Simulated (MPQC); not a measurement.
# One shape, several levels: AlH2OF (SMILES [OH][AlH][F])

Aim: a comparison of 5 runs (HF/STO-3G, HF/def2-SVP, PBE0/def2-SVP, PBE/6-311+G**, MP2/STO-3G) of AlH2OF. 

The results are computed with MPQC 2.3.1.

### Step 1. Starting point

AlH2OF: 5 atoms, total charge 0, spin state singlet. As SMILES, `[OH][AlH][F]`. Geometry: a GFN2-xTB relaxation, a rough one for these elements and not checked as a minimum. This is one conformer, not always the lowest.

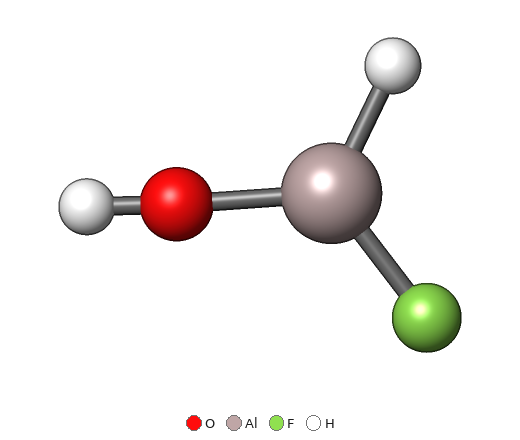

Viewed from a chosen angle; oxygen red, aluminium light grey, fluorine green, hydrogen white.

### Step 2. Energy and gradient at HF/STO-3G (run 1)

The input, input.in:

```
% emacs should use -*- KeyVal -*- mode
molecule<Molecule>: (
    symmetry = c1
    unit = angstrom
    { atoms geometry } = {
        O  [ -1.021720     0.325810    -0.327270 ]
        Al [ 0.472970    -0.139110     0.144100 ]
        F  [ 0.778780    -1.566900     0.912060 ]
        H  [ -1.871140     0.628670    -0.614330 ]
        H  [ 1.641100     0.751530    -0.114560 ]
    }
)
basis<GaussianBasisSet>: (
    name = "STO-3G"
    molecule = $:molecule
    basisdir = "."
    puream = yes
)
mpqc: (
    checkpoint = no
    savestate = no
    restart = no
    do_energy = yes
    do_gradient = yes
    optimize = no
    mole<CLHF>: (
        molecule = $:molecule
        basis = $:basis
        total_charge = 0
        memory = 1000000000
        print_evals = yes
        print_npa = yes
        maxiter = 120
        value_accuracy = 1e-08
        guess_wavefunction<CLHF>: (
            molecule = $:molecule
            total_charge = 0
            memory = 1000000000
            value_accuracy = 1e-3
            basis<GaussianBasisSet>: (
                name = "MINI (Huzinaga)"
                molecule = $:molecule
            )
        )
    )
)
```

The basis set STO-3G is read from a file made from the Basis Set Exchange's data (not shown).

Launch:

```
$ mpqc input.in > input.out
```

Standard output:

```text
MPQC: Massively Parallel Quantum Chemistry
[...]
      CLSCF::init: total charge = 0
[...]
      nbasis = 21
[...]
      iter     1 energy = -414.4133588853 delta = 4.86277e-01
[...]
  LUMO is    17   A =   0.380164
  total scf energy = -412.0921756514
[...]
Value of the MolecularEnergy: -412.0921756514
  Gradient of the MolecularEnergy:
      1   -0.0604576201
      2    0.0271704668
      3   -0.0232281743
      4    0.0224257990
      5   -0.0031621640
      6    0.0048692470
      7    0.0148655453
      8   -0.0268331936
      9    0.0159621878
     10    0.0119252662
     11   -0.0043710808
     12    0.0041107803
[...]
      symmetry = c1
[...]
```

It took 0.22 s on 1 thread of Arm Neoverse V2, shared host.

### Step 3. Energy and gradient at HF/def2-SVP (run 2)

input.in, as its differences from that of step 2:

```diff
@@ -1,11 +1,11 @@
-% emacs should use -*- KeyVal -*- mode
+% AlFH2O
 molecule<Molecule>: (
     symmetry = c1
-    unit = angstrom
+    unit = bohr
     { atoms geometry } = {
-        O  [ -1.021720     0.325810    -0.327270 ]
-        Al [ 0.472970    -0.139110     0.144100 ]
-        F  [ 0.778780    -1.566900     0.912060 ]
-        H  [ -1.871140     0.628670    -0.614330 ]
-        H  [ 1.641100     0.751530    -0.114560 ]
+        O  [ -1.93077098   0.61569167  -0.61845067 ]
+        Al [ 0.89378377  -0.26287980   0.27230953 ]
+        F  [ 1.47168091  -2.96101186   1.72354361 ]
+        H  [ -3.53594214   1.18801412  -1.16091545 ]
+        H  [ 3.10122954   1.42018587  -0.21648702 ]
     }
@@ -13,3 +13,3 @@
 basis<GaussianBasisSet>: (
-    name = "STO-3G"
+    name = "def2-SVP"
     molecule = $:molecule
```

The basis set def2-SVP is read from a file made from the Basis Set Exchange's data (not shown).

Launch:

```
$ mpqc input.in > input.out
```

Standard output:

```text
MPQC: Massively Parallel Quantum Chemistry
[...]
      CLSCF::init: total charge = 0
[...]
      nbasis = 21
[...]
      iter     1 energy = -414.4133588935 delta = 4.86277e-01
[...]
  LUMO is    17   A =   0.100627
  total scf energy = -417.2887332741
[...]
Value of the MolecularEnergy: -417.2887332741
  Gradient of the MolecularEnergy:
      1    0.0246381777
      2   -0.0054323926
      3    0.0067023738
      4    0.0067167615
      5    0.0107341959
      6   -0.0045011871
      7    0.0038476891
      8    0.0007159597
      9    0.0003251087
     10   -0.0152925258
     11    0.0070673136
     12   -0.0059674232
[...]
      symmetry = c1
[...]
```

It took 2.5 s on 1 thread of Arm Neoverse V2, shared host; peak memory 0.14 GiB.

Run 3 isn't shown in full; the table further down has it.

### Step 4. Energy and gradient at PBE/6-311+G(d,p) (run 4)

The input, input.in:

```
% emacs should use -*- KeyVal -*- mode
molecule<Molecule>: (
   symmetry = c1
   unit = angstrom
   { atoms geometry } = {
      O  [ -1.021720 0.325810 -0.327270 ]
      Al [ 0.472970 -0.139110 0.144100 ]
      F  [ 0.778780 -1.566900 0.912060 ]
      H  [ -1.871140 0.628670 -0.614330 ]
      H  [ 1.641100 0.751530 -0.114560 ]
   }
)
basis<GaussianBasisSet>: (
   name = "6-311+G**"
   molecule = $:molecule
   basisdir = "."
   puream = yes
)
mpqc: (
   checkpoint = no
   savestate = no
   restart = no
   do_energy = yes
   do_gradient = yes
   optimize = no
   mole<CLKS>: (
      molecule = $:molecule
      basis = $:basis
      total_charge = 0
      memory = 1000000000
      print_evals = yes
      print_npa = yes
      maxiter = 120
      value_accuracy = 1e-08
      functional<StdDenFunctional>: ( name = "PBE" )
      integrator<RadialAngularIntegrator>: ( grid = xfine )
      guess_wavefunction<CLHF>: (
         molecule = $:molecule
         total_charge = 0
         memory = 1000000000
         value_accuracy = 1e-3
         basis<GaussianBasisSet>: (
            name = "STO-3G"
            molecule = $:molecule
         )
      )
   )
)
```

The basis set 6-311+G** is read from a file made from the Basis Set Exchange's data (not shown).

Launch:

```
$ mpqc -o input.out input.in
```

Standard output:

```text
MPQC: Massively Parallel Quantum Chemistry
[...]
      CLSCF::init: total charge = 0
[...]
      nbasis = 21
[...]
      iter     1 energy = -411.2352133268 delta = 4.87843e-01
[...]
  Integrated electron density error = 0.002255911148
  iter     1 energy = -417.4772457034 delta = 7.45182e-02
  Integrated electron density error = -0.000501388064
  iter     2 energy = -418.1170371997 delta = 3.51092e-02
[...]
  Integrated electron density error = -0.000001172310
  iter    18 energy = -418.5606490538 delta = 7.81128e-08
  Integrated electron density error = -0.000001172312
  iter    19 energy = -418.5606490538 delta = 9.27007e-08
  Integrated electron density error = -0.000001172312
  iter    20 energy = -418.5606490538 delta = 1.61919e-08
[...]
  LUMO is    17   A =  -0.044010
  total scf energy = -418.5606490538
[...]
  Integrated electron density error = -0.000001180088
  Total Gradient:
[...]
Value of the MolecularEnergy: -418.5606490538
  Gradient of the MolecularEnergy:
      1    0.0173419623
      2   -0.0041314116
      3    0.0048708836
      4   -0.0038932751
      5    0.0007267476
      6   -0.0009618185
      7   -0.0016086234
      8    0.0202503340
      9   -0.0105135879
     10    0.0093815094
     11   -0.0018107209
     12    0.0024154503
[...]
        symmetry = c1
[...]
```

It took 62 s on 1 thread of Arm Neoverse V2, shared host; peak memory 0.53 GiB.

### Step 5. Energy and gradient at MP2/STO-3G (run 5)

The input, run.in:

```
% AlFH2O
molecule<Molecule>: (
    symmetry = c1
    unit = angstrom
    { atoms geometry } = {
        O  [ -1.021720 0.325810 -0.327270 ]
        Al [ 0.472970 -0.139110 0.144100 ]
        F  [ 0.778780 -1.566900 0.912060 ]
        H  [ -1.871140 0.628670 -0.614330 ]
        H  [ 1.641100 0.751530 -0.114560 ]
    }
)
basis<GaussianBasisSet>: (
    name = "STO-3G"
    molecule = $:molecule
    basisdir = "."
    puream = yes
)
mpqc: (
    checkpoint = no
    savestate = no
    restart = no
    do_energy = yes
    do_gradient = yes
    optimize = no
    mole<MBPT2>: (
        molecule = $:molecule
        basis = $:basis
        memory = 1000000000
        method = mp
        nfzc = 7
        reference<CLHF>: (
            molecule = $:molecule
            basis = $:basis
            total_charge = 0
            memory = 1000000000
            print_evals = yes
            maxiter = 120
            value_accuracy = 1e-08
            guess_wavefunction<CLHF>: (
                molecule = $:molecule
                total_charge = 0
                memory = 1000000000
                value_accuracy = 1e-3
                basis<GaussianBasisSet>: (
                    name = "STO-3G"
                    molecule = $:molecule
                )
            )
        )
    )
)
```

The basis set STO-3G is read from a file made from the Basis Set Exchange's data (not shown).

Launch:

```
$ mpqc run.in > run.out
```

Standard output:

```text
MPQC: Massively Parallel Quantum Chemistry
[...]
      CLSCF::init: total charge = 0
[...]
      nbasis = 21
[...]
      iter     1 energy = -411.2352133268 delta = 4.87843e-01
[...]
  LUMO is    17   A =   0.380164
  total scf energy = -412.0921756515
[...]
  MP2 correlation energy [au]:         -0.071979659615
  MP2 energy [au]:                   -412.164155311140
[...]
Value of the MolecularEnergy: -412.1641553111
  Gradient of the MolecularEnergy:
      1   -0.0790653442
      2    0.0331466729
      3   -0.0292095346
      4    0.0301688743
      5   -0.0040693930
      6    0.0066125416
      7    0.0132880291
      8   -0.0204921955
      9    0.0125088163
     10    0.0303422803
     11   -0.0108461014
     12    0.0102982052
[...]
        symmetry = c1
[...]
```

Wall time 0.44 s (1 thread of Arm Neoverse V2, shared host).

### Step 6. Overview of the runs

```csv
run,level,starting guess,integration grid,energy (Eh),HOMO energy (eV),LUMO energy (eV),HOMO–LUMO gap (eV),wall time
1,HF/STO-3G,MINI (Huzinaga),–,-412.092176,-8.15,10.34,18.50,0.22 s
2,HF/def2-SVP,MINI (Huzinaga),–,-417.288733,-12.87,2.74,15.61,2.5 s
3,PBE0/def2-SVP,3-21G,xfine,-418.303019,-8.98,0.05,9.03,16 s
4,PBE/6-311+G**,STO-3G,xfine,-418.560649,-7.72,-1.20,6.53,62 s
5,MP2/STO-3G,STO-3G,–,-412.164155,-8.15,10.34,18.50,0.44 s
```

### Step 7. Summary of results

```
                                          quantity          value
                               run 5: total energy  -412.16416 Eh
        run 5: HOMO energy (Hartree–Fock orbitals)       -8.15 eV
        run 5: LUMO energy (Hartree–Fock orbitals)       10.34 eV
      run 5: HOMO–LUMO gap (Hartree–Fock orbitals)       18.50 eV
run 5: correlation energy (7 core orbitals frozen)      -72.0 mEh
                   run 5: largest force on an atom     4.657 eV/Å
```

What this shows: Over runs 1, 2, 3, 4 the HOMO–LUMO gap runs from 6.53 eV (PBE/6-311+G**) to 18.50 eV (HF/STO-3G). The two ends differ in method and basis. Totals of different functionals can't be ranked against each other. In runs 1, 5 the basis is minimal, so the values are rough. All runs together took 81 s, the longest 62 s.
